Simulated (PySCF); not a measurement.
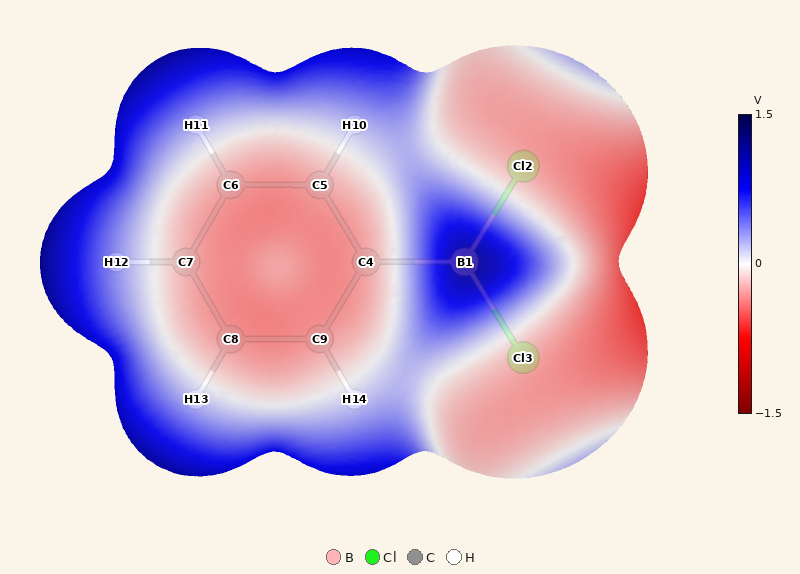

Figure 1: C₆H₅BCl₂. The electrostatic potential painted on the density surface at 0.002 e/bohr³, seen across its widest extent; red is negative and blue positive.

Geometry: PBE0-D3(BJ)/def2-SVP.

Level of theory: PBE0/pcSseg-1, SCF density, gas phase, non-relativistic (PySCF 2.14.0).

```xyz
14

B     1.2234    2.0320   -0.0203
Cl    2.0397    2.6282    1.4178
Cl    1.3569    3.0046   -1.4781
C     0.4251    0.7066   -0.0048
C     0.3542   -0.0820    1.1587
C    -0.3609   -1.2748    1.1739
C    -1.0241   -1.7018    0.0227
C    -0.9692   -0.9353   -1.1421
C    -0.2504    0.2553   -1.1542
H     0.8726    0.2526    2.0605
H    -0.4034   -1.8757    2.0853
H    -1.5874   -2.6385    0.0333
H    -1.4891   -1.2697   -2.0429
H    -0.2068    0.8546   -2.0667
```

### Describe the electrostatic potential map.

The most negative region (about −0.6 V) lies over Cl2 and Cl3, the most positive (about +1.1 V) over B1, H11, H12 and H13. Cl3 shows a σ-hole: about +0.2 V at the tip opposite its bond, against about −0.2 V on its flanks.

### How polar is the molecule by this calculation?

Its dipole moment is 2.69 D.

Timing: the PBE0/pcSseg-1 NMR shielding run behind this (14 atoms in its input) took 89 s on one thread of Intel Xeon at 2.5 GHz, with a peak memory of 1.1 GiB. The host was shared with other jobs.
